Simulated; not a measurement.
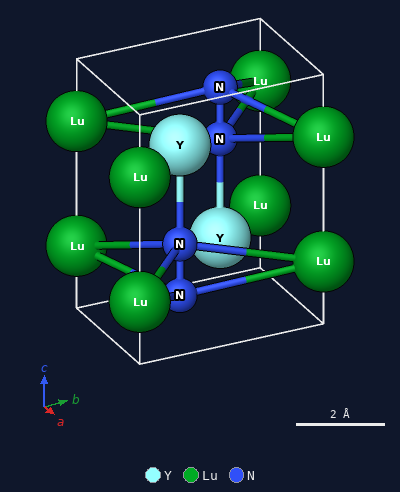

**Figure 1.** The structure (ball-and-stick view of the cell of the calculation, seen slightly off an axis). An atom can appear more than once, as a periodic image.

# Single-point calculation, with input and output: YLuN₂

YLuN₂ (P6₃/mmc, 8 atoms in the cell), computed with DFT, PBE, dispersion d3bj, plane waves, PAW, no spin polarisation.

The structure was made by a generator, so it may or may not be a known phase.

**Input file**
```yaml
crystal:
  lattice:
    - [5.8306090694, 0.0, 0.0]
    - [-2.9153045347, 5.0494555736, 0.0]
    - [0.0, 0.0, 5.8153584776]
  atoms:
    - { symbol: "Y", position: [0.3333333333, 0.6666666667, 0.25] }
    - { symbol: "Y", position: [0.6666666667, 0.3333333333, 0.75] }
    - { symbol: Lu, position: [0.0, 0.0, 0.25] }
    - { symbol: Lu, position: [0.0, 0.0, 0.75] }
    - { symbol: "N", position: [0.3333333333, 0.6666666667, 0.6470065163] }
    - { symbol: "N", position: [0.6666666667, 0.3333333333, 0.1470065163] }
    - { symbol: "N", position: [0.3333333333, 0.6666666667, 0.8529934837] }
    - { symbol: "N", position: [0.6666666667, 0.3333333333, 0.3529934837] }
  symmetry: { detect: false }
basis:
  ecutwfc: 420
  xc_grid: 1
kpoints:
  mp_grid: { grid: [6, 6, 8] }
hamiltonian:
  xc: pbe
  dispersion: d3bj
scf:
  occupations: { method: gaussian, width: 0.1 }
output:
  forces: true
  eigenvalues: true
  stress: true
```

Launched with:
```bash
dft run input.yaml --threads 1 --pin off --max-ram 2560MiB --backend cpu --events-out ev --progress --plain --runs-dir out
```

**What the program printed**
```
Engine: dft, aarch64-unknown-linux-gnu
Pseudopotentials: kind: paw
Pseudopotential: Y, paw, valence charge 11, recommended cutoff 420 eV (normal), Y.paw
Pseudopotential: Lu, paw, valence charge 25, recommended cutoff 420 eV (normal), Lu.paw
Pseudopotential: N, paw, valence charge 5, recommended cutoff 420 eV (normal), N.paw
Functional definition: PBE
  parameter kappa = 0.804
  parameter beta = 0.06672455060314922
  exchange = pbe_x(kappa = kappa, mu = beta*pi^2/3)
  correlation = pbe_c(beta = beta)
Crystal: 8 atoms, lattice volume = 171.212 Å³
Basis set: ecut = 420 eV, 3379 PW (Γ)
Bands: 56, of which v1, the nominal top of the filled ones, is band 46 counted from 1 (45 counted from 0)
Symmetry: 1 space group operations
k-points: 148 of 288 (time reversal used)
Non-local potential: Y, projectors of the file, l = 0: 3, l = 1: 2, l = 2: 2, l = 3: 1
Non-local potential: Lu, projectors of the file, l = 0: 3, l = 1: 2, l = 2: 2, l = 3: 3
Non-local potential: N, projectors of the file, l = 0: 2, l = 1: 2, l = 2: 1
PAW form: soft (Blöchl's): semilocal exchange-correlation on the pseudo side does not see the compensation charge
PAW one-centre angular grid: Y, 590 points (default); XC on 64 Gauss nodes
PAW one-centre angular grid: Lu, 590 points (default); XC on 64 Gauss nodes
PAW one-centre angular grid: N, 110 points (default); XC on 64 Gauss nodes
Initial density: superposition of atomic densities (neutral atoms: chi_scale 0, normalization atom), corrected by the library's trained network
Initial wavefunctions: pseudopotential atomic-orbital guess
Functional: x = pbe(κ = 0.804, μ = 0.2195149727645171), c = pbe(β = 0.06672455060314922)
SCF iter   1: F=—  HF=-38696.885572 eV  |F-HF|=—  |Δ(HF+E_count)|=         —  Δρ=8.24e-3  dr2=2.43e-1  ethr=1.77e-3  ⟨swp⟩=9.0  Hψ=39214  notcnv=0
preconditioner: auto → Kerker (q_TF=auto, 2.460 Å⁻¹)  [metal: Δε(μ)=0.013 eV  Ē_g=10.406 eV  σ=0.100 eV  W_gap=0.07  n_scr=40 (ndim 8)  ℏωp=24.1 eV  f_vac=0.000  D(μ)=4.82/eV (n_scr^D=28)]
SCF iter   2: F=—  HF=-38696.867659 eV  |F-HF|=—  |Δ(HF+E_count)|=   1.79e-2  Δρ=3.98e-3  dr2=5.99e-2  ethr=2.64e-4  ⟨swp⟩=1.7  Hψ=10301  notcnv=0  defer=3
SCF iter   3: F=—  HF=-38696.863656 eV  |F-HF|=—  |Δ(HF+E_count)|=   4.00e-3  Δρ=1.06e-3  dr2=1.03e-3  ethr=6.52e-5  ⟨swp⟩=2.1  Hψ=14211  notcnv=0  defer=3
SCF iter   4: F=—  HF=-38696.864018 eV  |F-HF|=—  |Δ(HF+E_count)|=   3.62e-4  Δρ=6.41e-4  dr2=7.82e-4  ethr=1.12e-6  ⟨swp⟩=3.0  Hψ=19580  notcnv=0  defer=3
SCF iter   5: F=—  HF=-38696.863353 eV  |F-HF|=—  |Δ(HF+E_count)|=   6.65e-4  Δρ=2.28e-4  dr2=9.88e-5  ethr=8.50e-7  ⟨swp⟩=3.0  Hψ=19574  notcnv=0  defer=29
SCF iter   6: F=—  HF=-38696.863343 eV  |F-HF|=—  |Δ(HF+E_count)|=   1.05e-5  Δρ=7.02e-5  dr2=7.34e-6  ethr=1.07e-7  ⟨swp⟩=2.0  Hψ=14858  notcnv=0  defer=30
SCF iter   7: F=—  HF=-38696.863344 eV  |F-HF|=—  |Δ(HF+E_count)|=   1.16e-6  Δρ=2.13e-5  dr2=8.92e-7  ethr=7.98e-9  ⟨swp⟩=2.0  Hψ=14626  notcnv=0  defer=30
SCF iter   8: F=—  HF=-38696.863344 eV  |F-HF|=—  |Δ(HF+E_count)|=   5.13e-8  Δρ=6.63e-6  dr2=1.07e-7  ethr=9.69e-10  ⟨swp⟩=2.0  Hψ=14868  notcnv=0  defer=30
SCF iter   9: F=—  HF=-38696.863344 eV  |F-HF|=—  |Δ(HF+E_count)|=   2.80e-8  Δρ=4.71e-6  dr2=3.36e-8  ethr=1.09e-10  ⟨swp⟩=14.9  Hψ=53838  notcnv=0
SCF iter  10: F=-38696.863344 eV  HF=-38696.863344 eV  |F-HF|=2.49e-9  |Δ(HF+E_count)|=   3.49e-8  Δρ=2.00e-6  dr2=5.75e-9  ethr=3.65e-11  ⟨swp⟩=6.1  Hψ=37927  notcnv=0
SCF 1 converged in 10 iterations: F = -38696.863344 eV  dr2 = 5.75e-9
  greatest PAW one-centre occupation: 0.998 electrons in one spin orbital (limit 2), on the Lu atom at site 2 (counted from 0), in its partial waves of l = 0
```

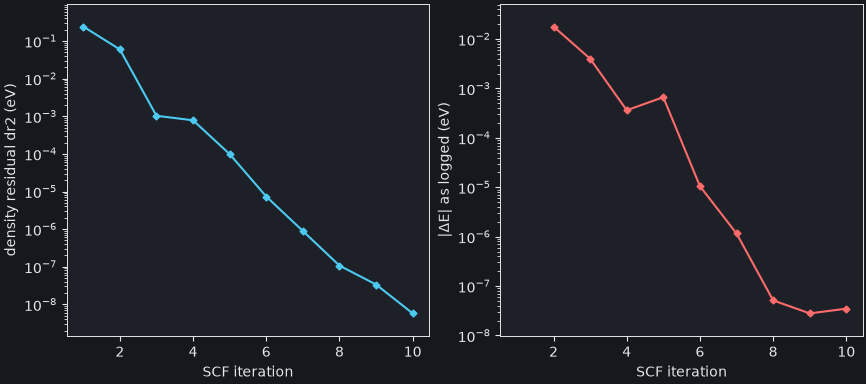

**Figure 2.** Convergence of the self-consistent field: density residual dr2 and size of the energy change against the SCF iteration. The residual falls at every step.

```
SCF converged after 10 iterations
Free energy (F): -38696.863344 eV
Harris-Foulkes:  -38696.863344 eV  (|F-HF|=2.49e-9)
Internal energy: -38696.839453 eV  (E = F + TS)
E sigma→0 (E₀):  -38696.851399 eV
Entropy (-TS):   -0.023891 eV (-2.986 meV/atom)
Fermi energy:    9.806264 eV
--- Per-component energies (eV) ---
  E_band       = -489.513839
  E_kinetic    = 1953.947929
  E_local      = -18052.814617  (includes V_loc(G=0)·N_el)
  E_nonlocal   = 1443.897849
  E_hartree    = 7427.132190
  E_xc         = -1014.511528
  E_vxc        = -1208.118140  (∫ρ·V_xc dr)
  E_paw        = -20909.204709  (= ΣΔE_a)
  E_vpaw       = 519.312124  (= ΣTr[D̂ρ^β])
  E_aug_tail   = 0.000424  (compensation charges beyond the density's cutoff)
  E_ewald      = -9543.484841
  E_disp       = -1.802148  (pairwise vdW)
  E_smearing   = -0.023891  (= −TS)
  E_closure    = 0.000000  (closes the sum)
  Σ components = -38696.863344   (vs F -38696.863344, Δ=0.00e0)
--- Forces (eV/Å), atoms counted from 1 ---
  atom   1  Y      0.00000502    -0.00000290    -0.00000006
  atom   2  Y     -0.00000494     0.00000292     0.00000012
  atom   3  Lu    -0.00000167     0.00000094     0.00000008
  atom   4  Lu     0.00000159    -0.00000087     0.00000000
  atom   5  N      0.00000323    -0.00000186    -0.01179127
  atom   6  N     -0.00000328     0.00000186    -0.01180062
  atom   7  N      0.00000325    -0.00000187     0.01179125
  atom   8  N     -0.00000328     0.00000185     0.01180069
  max |Σ_I F_I| component: 1.84e-7 eV/Å
--- Stress (GPa, compression-positive) ---
       -1.072834      -0.000012      -0.000000
       -0.000012      -1.072848      -0.000000
       -0.000000      -0.000000      -1.407564
  P = ⅓ Tr σ = -1.1844 GPa (-11.844 kbar)
--- Band table (eV; the first three rows and the last of 148) ---
  k-point 0: bands = ["-47.0498", "-46.9644", "-33.2994", "-33.2958", "-18.2949", "-17.7812", "-17.7812", "-17.6381", "-17.6381", "-17.1156", "-13.3925", "-13.3925", "-13.3679", "-13.3679", "-13.2902", "-13.2418", "-12.4904", "-12.4654", "-0.3935", "-0.1707", "2.0177", "2.5558", "2.7687", "2.7687", "3.0070", "3.0070", "4.1404", "4.1649", "4.1649", "4.2173", "4.2173", "4.2238", "4.2263", "4.2286", "4.2330", "4.2678", "4.2678", "4.2911", "4.2911", "4.3036", "6.2011", "8.6655", "8.6655", "8.6880", "8.6880", "9.2454", "9.3188", "10.3100", "10.3100", "10.9853", "10.9853", "11.3314", "11.3314", "11.7959", "11.7959", "12.0610"]
  k-point 1: bands = ["-47.0466", "-46.9676", "-33.2992", "-33.2959", "-18.2535", "-17.7758", "-17.7758", "-17.6436", "-17.6436", "-17.1644", "-13.3915", "-13.3915", "-13.3687", "-13.3687", "-13.3267", "-13.2856", "-12.4363", "-12.4169", "-0.5338", "-0.3637", "2.2612", "2.7321", "2.7654", "2.7654", "2.9832", "2.9832", "4.1446", "4.1687", "4.1687", "4.2196", "4.2196", "4.2241", "4.2266", "4.2284", "4.2327", "4.2660", "4.2660", "4.2851", "4.2851", "4.2926", "6.3202", "8.7725", "8.7725", "8.7795", "8.7795", "9.1192", "9.3830", "10.3068", "10.3068", "11.0044", "11.0044", "11.3487", "11.3487", "11.8625", "11.8625", "12.1905"]
  k-point 2: bands = ["-47.0374", "-46.9770", "-33.2988", "-33.2963", "-18.1342", "-17.7605", "-17.7605", "-17.6594", "-17.6594", "-17.3016", "-13.4013", "-13.3887", "-13.3887", "-13.3742", "-13.3713", "-13.3713", "-12.3230", "-12.3126", "-0.8238", "-0.7307", "2.7608", "2.7608", "2.7625", "2.9233", "2.9233", "3.1046", "4.1568", "4.1800", "4.1800", "4.2247", "4.2259", "4.2259", "4.2273", "4.2279", "4.2320", "4.2608", "4.2608", "4.2656", "4.2687", "4.2687", "6.6445", "8.6621", "9.0022", "9.0022", "9.0849", "9.0849", "9.7945", "10.2993", "10.2993", "11.0323", "11.0323", "11.3759", "11.3759", "12.0757", "12.0757", "12.3208"]
  k-point 147: bands = ["-47.0073", "-47.0073", "-33.2976", "-33.2976", "-17.7303", "-17.7303", "-17.7113", "-17.7113", "-17.7084", "-17.7084", "-13.5117", "-13.5117", "-13.3778", "-13.3778", "-13.3588", "-13.3588", "-12.1762", "-12.1762", "-1.1489", "-1.1489", "2.7133", "2.7133", "2.8239", "2.8239", "3.5220", "3.5220", "4.2015", "4.2016", "4.2201", "4.2202", "4.2202", "4.2203", "4.2296", "4.2297", "4.2300", "4.2301", "4.2443", "4.2444", "4.2453", "4.2454", "8.2056", "8.2056", "9.3114", "9.3114", "9.4166", "9.4166", "10.0946", "10.0946", "10.7290", "10.7290", "11.3390", "11.3390", "11.4728", "11.4728", "11.5925", "11.5925"]
```

**Summary**

- outcome: converged
- space group (tolerance 0.01 Å): P6₃/mmc (194)
- electrons treated: 92
- free energy: −38696.8633 eV
- Fermi energy: 9.806 eV
- gap on the k-point mesh: none (metallic)
- pressure: −1.18 GPa
- largest force (length of the vector): 0.012 eV/Å
- hardware: 1 thread of Arm Neoverse V1, 24 GiB of memory available, shared host
- wall time: 3.7 min
- peak memory: 1.1 GiB

Settings chosen away from the usual ones: basis.xc_grid set to 1; crystal.symmetry set to {"detect": false}; hamiltonian.dispersion set to d3bj.
